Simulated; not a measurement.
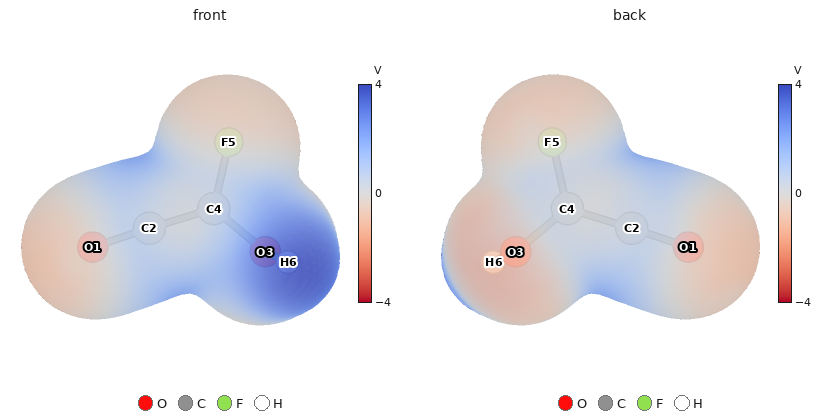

C$_{2}$HFO$_{2}$. The molecular electrostatic potential painted on the density surface at 0.004 e/bohr³, seen from the front and from behind; the colour scale runs from red (negative) to blue (positive).

Computed with an electronic-structure code, RKS PBE-D4/def2-SVP.

| atom | x (Å) | y (Å) | z (Å) |
| --- | --- | --- | --- |
| O | -1.1048 | -1.9020 | 0.3864 |
| C | -0.4663 | -0.9759 | 0.0202 |
| O | 1.5922 | -0.0753 | -0.6877 |
| C | 0.2839 | 0.0602 | -0.3653 |
| F | -0.3003 | 1.2633 | -0.6072 |
| H | 2.1377 | 0.2984 | 0.0364 |

Question: Which sites attract a positive test charge, and which a negative one?

Answer: A positive charge is drawn to the negative regions and a negative charge to the positive ones. The most negative region (about −1.0 V) lies over O3, the most positive (about +3.7 V) over H6. O3 is a likely acceptor of a hydrogen bond.

Time and hardware: the PBE-D4/def2-SVP relaxation behind this (6 atoms in its input) took 31 s of wall time on one thread of Arm Neoverse V2. The host was shared, so the time is rough. The program was a development build.
